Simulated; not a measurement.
# CH7BSi2: molecular dynamics, part 2 of 2

Purpose: to follow the molecule's vibrations and see whether its bonds hold. The start is relaxed first. Runs: 150 steps of 0.5 fs under a Langevin thermostat at 500 K; 150 steps of 1 fs under a Langevin thermostat at 1500 K. SMILES of the start: [SiH3][SiH]1BC1.

UKS r2SCAN-D4/STO-3G.

## (8) Run 2

150 steps of 1 fs under a Langevin thermostat at 1500 K, starting from the last frame of an earlier run, with new velocities.

File input.yaml:

```yaml
crystal:
  periodic: [false, false, false]
  atoms:
    - { symbol: Si, position_ang: [-1.253098, 1.491507, -0.102652] }
    - { symbol: Si, position_ang: [0.208021, 0.076281, 0.934667] }
    - { symbol: B, position_ang: [1.644938, -0.726198, 0.010034] }
    - { symbol: C, position_ang: [0.566174, -1.760959, 0.134021] }
    - { symbol: H, position_ang: [-0.549168, 2.608131, -0.899539] }
    - { symbol: H, position_ang: [-2.081372, 2.042493, 0.904039] }
    - { symbol: H, position_ang: [-2.176306, 0.582719, -0.929635] }
    - { symbol: H, position_ang: [-0.187473, -0.35051, 2.241182] }
    - { symbol: H, position_ang: [2.498733, -0.482731, -0.756529] }
    - { symbol: H, position_ang: [0.326908, -2.114704, -0.869849] }
    - { symbol: H, position_ang: [0.420951, -2.392594, 0.954124] }
magnetization:
  spin_polarized: true
basis:
  gaussian: { orbitals: STO-3G }
hamiltonian:
  xc: r2scan
  dispersion: d4
md:
  timestep: 1.0
  n_steps: 150
  ensemble: nvt_langevin
  temperature: 1500.0
  initial_velocities: maxwell_boltzmann
  seed: 604979
  friction: 0.05
```

On the command line:

```
dft run input.yaml --threads 1 --pin off --max-ram 2048MiB --backend cpu --events-out ev --progress --plain --runs-dir out
```

The program printed, shortened:

```text
Warning: RAYON_NUM_THREADS=1 ignored (pool sized by the plan → 1); use --threads N
[...]
Functional definition: r2SCAN
[...]
469 factors; integrals over basis functions are off by at most 1.6e-5 eV
[...]
mean field -17373.84615033 eV, -638.4770696088 hartree, gradient 3.0e-5 eV, S^2 0.000000; 0 other end points of the search recorded, 0 dependent functions left out
[...]
reference -17373.84615815 eV, -638.4770698963 hartree; 23, 23 occupied and 12, 12 virtual orbitals, 469 factors
md step     0: t =     0.00 fs  T =  1363.6 K  F+E_penalty+E_count = -17373.90292612 eV  E_kin = 1.938900 eV  (27 SCF iters)
[...]
md step    18: t =    18.00 fs  T =  2385.5 K  F+E_penalty+E_count = -17373.24393091 eV  E_kin = 3.391887 eV  (30 SCF iters, 3 dispersion substeps)
[...]
md step    36: t =    36.00 fs  T =  1531.4 K  F+E_penalty+E_count = -17372.44900415 eV  E_kin = 2.177489 eV  (32 SCF iters, 5 dispersion substeps)
[...]
md step    54: t =    54.00 fs  T =  1425.9 K  F+E_penalty+E_count = -17372.71981702 eV  E_kin = 2.027390 eV  (30 SCF iters, 5 dispersion substeps)
[...]
md step    72: t =    72.00 fs  T =  1479.6 K  F+E_penalty+E_count = -17372.40566423 eV  E_kin = 2.103824 eV  (29 SCF iters, 3 dispersion substeps)
md step    73: t =    73.00 fs  T =  1697.6 K  F+E_penalty+E_count = -17372.62944332 eV  E_kin = 2.413742 eV  (28 SCF iters, 3 dispersion substeps)
md step    74: t =    74.00 fs  T =  1958.7 K  F+E_penalty+E_count = -17372.89452041 eV  E_kin = 2.785015 eV  (29 SCF iters, 3 dispersion substeps)
```

## (9) The output, continued: dynamics from the last frame of an earlier run

Output, continued, shortened:

```text
md step    75: t =    75.00 fs  T =  1789.4 K  F+E_penalty+E_count = -17372.91369075 eV  E_kin = 2.544238 eV  (28 SCF iters, 5 dispersion substeps)
[...]
md step    94: t =    94.00 fs  T =  1441.1 K  F+E_penalty+E_count = -17373.28299577 eV  E_kin = 2.048986 eV  (29 SCF iters, 5 dispersion substeps)
[...]
md step   113: t =   113.00 fs  T =  1520.9 K  F+E_penalty+E_count = -17372.48336460 eV  E_kin = 2.162462 eV  (31 SCF iters, 5 dispersion substeps)
[...]
md step   132: t =   132.00 fs  T =  1400.1 K  F+E_penalty+E_count = -17373.08872510 eV  E_kin = 1.990745 eV  (28 SCF iters, 5 dispersion substeps)
[...]
md step   149: t =   149.00 fs  T =  1218.9 K  F+E_penalty+E_count = -17372.83806382 eV  E_kin = 1.733128 eV  (30 SCF iters, 5 dispersion substeps)
[...]
Atom 1 at    -0.249743     0.259356     0.416705 Å, force    -0.072761    -3.183896     2.555764 eV/Å
Atom 2 at     1.513305    -0.114868     0.962128 Å, force    -1.226459    -1.747552    -2.308855 eV/Å
Atom 3 at     0.808023    -1.208385    -0.035910 Å, force     1.852890    -3.079036    -1.512409 eV/Å
Atom 4 at    -0.421640     2.368621    -1.641035 Å, force     0.310038     0.729219     0.761112 eV/Å
Atom 5 at    -1.486815     2.714122     0.637454 Å, force    -0.053011     1.733108     0.827676 eV/Å
Atom 6 at    -2.355760     1.661663    -1.096976 Å, force    -2.499727    -0.832072    -0.831796 eV/Å
Atom 7 at    -1.104842    -0.686502     1.183811 Å, force    -0.170322     1.497781    -0.057555 eV/Å
Atom 8 at     2.615785     0.243805     0.980595 Å, force     0.292979     0.131919     0.352899 eV/Å
Atom 9 at     1.264636    -1.571782    -1.071091 Å, force    -0.399409     1.479522     2.390285 eV/Å
Atom 10 at     0.306708    -2.211484     0.322465 Å, force     0.892426     2.556915    -0.278425 eV/Å
Dipole moment:    -0.195251     0.195135    -0.022212 e Å
```

Wall time 5.9 min (1 thread of AMD EPYC 9R45 (Zen 5), shared host); peak memory 0.21 GiB.

## (10) The trajectory

The trajectory, every 8 steps (energies from step 0):

| time (fs) | T (K) | potential energy change (meV/atom) |
| --- | --- | --- |
| 0.0 | 1364 | 0.0 |
| 8.0 | 895 | 136.7 |
| 16.0 | 1896 | 114.3 |
| 24.0 | 1628 | 137.2 |
| 32.0 | 1496 | 145.2 |
| 40.0 | 1927 | 102.6 |
| 48.0 | 1251 | 129.8 |
| 56.0 | 1510 | 91.8 |
| 64.0 | 1750 | 101.2 |
| 72.0 | 1480 | 136.1 |
| 80.0 | 1881 | 114.3 |
| 88.0 | 1156 | 138.6 |
| 96.0 | 1345 | 65.7 |
| 104.0 | 1001 | 82.6 |
| 112.0 | 1752 | 94.1 |
| 120.0 | 1606 | 78.7 |
| 128.0 | 1501 | 41.2 |
| 136.0 | 1026 | 110.9 |
| 144.0 | 944 | 112.9 |
| 150.0 | 1550 | 84.5 |

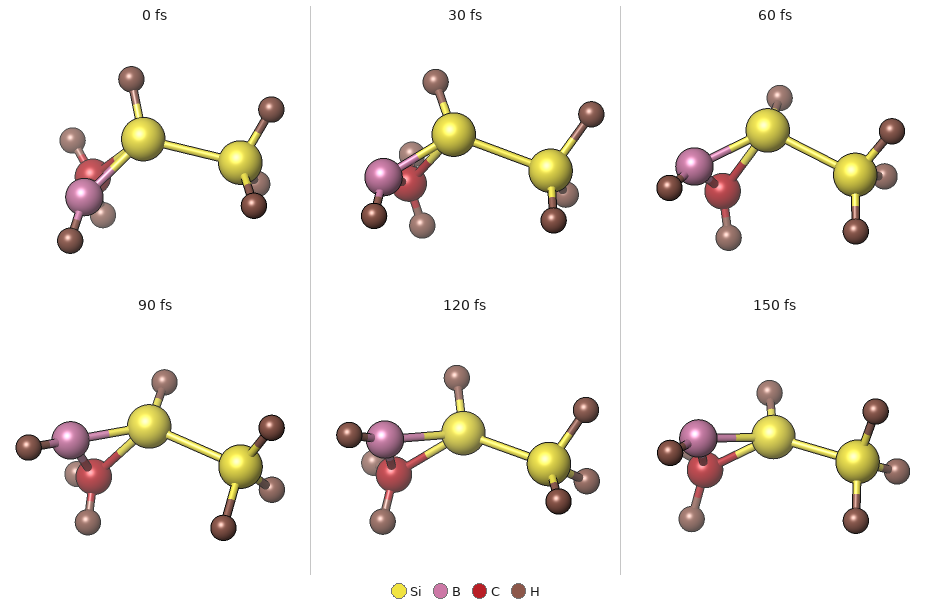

The system at six times, viewed from a chosen angle. Sticks join atoms within a bonding distance in each frame.

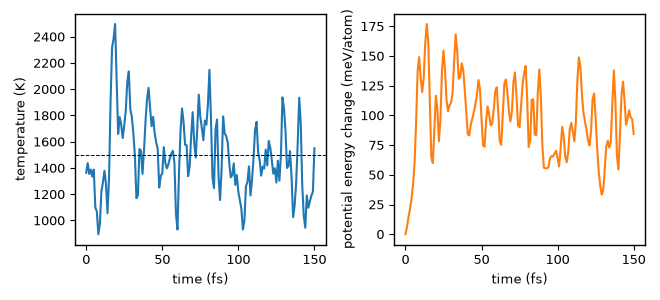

Traces against time; each panel has its own scale. The dashed line is the set temperature.

## (11) Positions and forces

Extended XYZ, with forces in eV/Å:

```xyz
11
time_fs=19.0 T=2496 dE=0.9620
Si   -1.201    1.483   -0.284    1.167    1.036    4.856
Si    0.203    0.119    0.947    0.126    0.579    0.030
B     1.814   -0.685    0.287   -2.960    0.212    1.527
C     0.657   -1.599   -0.010    0.629    2.720    0.490
H    -0.709    2.502   -1.083    0.812    1.037   -1.214
H    -1.991    2.170    0.790    0.829   -0.265   -0.764
H    -2.217    0.831   -0.863   -2.132   -2.013   -2.019
H    -0.172    0.240    2.430    0.018   -1.128   -1.718
H     2.549   -0.292   -0.397    2.834    0.885   -2.207
H     0.381   -1.829   -1.012   -0.189   -0.513   -1.219
H     0.256   -2.254    0.667   -1.132   -2.549    2.236
11
time_fs=38.0 T=1532 dE=1.5186
Si   -1.204    1.464   -0.360    3.933   -2.894   -6.177
Si    0.202    0.217    0.977   -3.097    1.522   -0.305
B     1.755   -0.536    0.585    2.288   -1.271   -0.634
C     0.723   -1.333   -0.101    1.798    1.435   -1.743
H    -0.279    2.143   -1.515   -1.609   -0.604    2.836
H    -2.018    2.288    0.306   -2.283    2.312    1.486
H    -1.902    0.557   -1.485    0.625    1.212    2.727
H    -0.352   -0.725    1.886   -1.159    0.106    0.695
H     2.814   -0.336    0.249    1.205    0.459   -0.355
H     0.835   -1.432   -1.188    0.579    0.253   -0.119
H    -0.013   -1.997    0.125   -2.279   -2.531    1.590
11
time_fs=56.0 T=1510 dE=1.0094
Si   -1.083    1.515   -0.301   -2.967    0.652    3.223
Si    0.027    0.154    1.114   -1.598   -1.052   -1.379
B     1.753   -0.556    0.780    2.288    0.306   -2.276
C     0.726   -1.226   -0.146    1.871    0.588    1.644
H    -0.142    1.965   -1.249    0.146    0.817   -0.992
H    -1.928    2.528    0.586    1.921   -1.014   -1.810
H    -2.249    0.716   -0.782    1.260    0.341   -0.280
H    -1.119   -0.683    1.500    0.777    0.038    0.801
H     2.952   -0.311    0.440   -2.193   -0.028    1.447
H     1.032   -1.232   -1.193   -0.400   -0.009   -0.236
H     0.533   -2.214    0.244   -1.106   -0.637   -0.142
11
time_fs=75.0 T=1789 dE=0.9892
Si   -0.971    1.741   -0.294   -1.512   -1.017   -1.663
Si   -0.084    0.049    1.032    0.273    1.531   -1.328
B     1.715   -0.629    0.930   -0.008   -1.106    1.583
C     0.680   -1.299   -0.082    2.126    1.778   -0.424
H    -0.225    2.550   -1.355   -0.368   -1.777    0.884
H    -1.488    2.850    0.360   -0.555    1.167    1.534
H    -2.319    1.132   -0.840    2.372    0.835    0.389
H    -0.981   -0.748    1.878   -0.008    0.539   -0.382
H     2.838   -0.604    1.520   -1.823    0.032   -1.926
H     0.934   -1.385   -1.175   -0.590    0.126    1.182
H     0.023   -2.047    0.277    0.091   -2.108    0.153
11
time_fs=94.0 T=1441 dE=0.6199
Si   -1.062    1.924   -0.344    2.833    1.024    3.514
Si   -0.182    0.081    0.834   -2.522    0.073   -0.693
B     1.502   -0.720    1.124   -3.946   -0.734   -1.065
C     0.709   -1.446    0.000    1.283    3.128   -2.502
H     0.001    2.291   -1.194    0.565    0.466   -0.904
H    -1.313    3.180    0.516    0.083   -1.821   -1.007
H    -2.141    1.608   -1.116   -2.101   -0.605   -1.242
H    -1.463   -0.382    1.494    1.543   -0.218   -0.181
H     2.523   -0.634    1.436    3.878    0.332    1.087
H     1.280   -1.236   -1.042   -1.252   -0.710    2.596
H     0.191   -2.377   -0.098   -0.363   -0.936    0.396
11
time_fs=112.0 T=1752 dE=1.0351
Si   -1.108    1.969   -0.349    2.696   -0.092   -1.671
Si   -0.370    0.088    0.682    2.668   -1.697    2.058
B     1.488   -0.581    1.210    0.374    2.627   -1.601
C     0.733   -1.313    0.051    2.545   -2.678   -0.436
H    -0.120    2.886   -1.115   -1.099   -1.736    0.958
H    -1.596    2.814    0.613   -1.161    1.235    1.597
H    -2.123    1.532   -1.231   -0.795    0.067   -0.644
H    -1.121   -0.697    1.721   -0.310    0.985   -1.204
H     2.721   -0.277    1.440   -2.755   -1.029   -0.122
H     1.396   -1.656   -0.816   -0.821    2.037    0.187
H     0.461   -2.362    0.256   -1.343    0.282    0.879
11
time_fs=131.0 T=1683 dE=0.6037
Si   -1.191    1.967   -0.373   -2.110    2.505    1.747
Si   -0.244    0.155    0.506   -1.660    0.739   -0.433
B     1.475   -0.269    0.953    3.364    0.165    1.859
C     0.849   -1.288   -0.002    0.011   -1.181   -3.760
H    -0.461    3.073   -0.867    1.003    0.043   -1.217
H    -1.760    2.891    0.785    0.600   -2.260   -1.385
H    -2.373    1.706   -1.226    0.803   -0.013    0.287
H    -1.399   -0.196    1.268   -0.052   -0.891    0.681
H     2.578    0.005    1.433   -1.457   -0.389   -0.912
H     1.241   -1.542   -1.096   -0.439    0.999    2.618
H     0.469   -2.263    0.340   -0.064    0.283    0.515
11
time_fs=150.0 T=1550 dE=0.9290
Si   -1.179    1.938   -0.474    1.073    0.714   -1.899
Si   -0.250    0.259    0.417   -0.073   -3.184    2.556
B     1.513   -0.115    0.962   -1.226   -1.748   -2.309
C     0.808   -1.208   -0.036    1.853   -3.079   -1.512
H    -0.422    2.369   -1.641    0.310    0.729    0.761
H    -1.487    2.714    0.637   -0.053    1.733    0.828
H    -2.356    1.662   -1.097   -2.500   -0.832   -0.832
H    -1.105   -0.686    1.184   -0.170    1.498   -0.058
H     2.616    0.244    0.981    0.293    0.132    0.353
H     1.265   -1.572   -1.071   -0.399    1.480    2.390
H     0.307   -2.212    0.323    0.892    2.557   -0.278
```

On run 2: Against a set 1500 K the second half averages 1440 K with a spread of 255 K. The bonding pattern survives the run.

## (12) Summary of results

The summary covers parts 1 to 2.

| quantity | value |
| --- | --- |
| relaxation of the start | 17 moves, 0.993 eV lower |
| run 1: length | 150 steps of 0.5 fs |
| run 1: temperature, first and last step | 455 and 435 K |
| run 1: temperature, second half | mean 470 K, from 339 to 604 K |
| run 1: potential energy, second half | +42 meV/atom from this run's first step |
| run 1: bonds formed or broken | 0 |
| run 2: length | 150 steps of 1 fs |
| run 2: temperature, first and last step | 1364 and 1550 K |
| run 2: temperature, second half | mean 1440 K, from 931 to 2147 K |
| run 2: potential energy, second half | +89 meV/atom from this run's first step |
| run 2: bonds formed or broken | 0 |

What this shows: Mean temperatures of the second halves: 470 K, 1440 K. No bond formed or broke in any run. A run of 150 fs with 11 atoms shows the motion but fixes no equilibrium value. The nuclei move classically, without zero-point motion, which matters most for hydrogen. In so small a basis the energies are only a sketch.
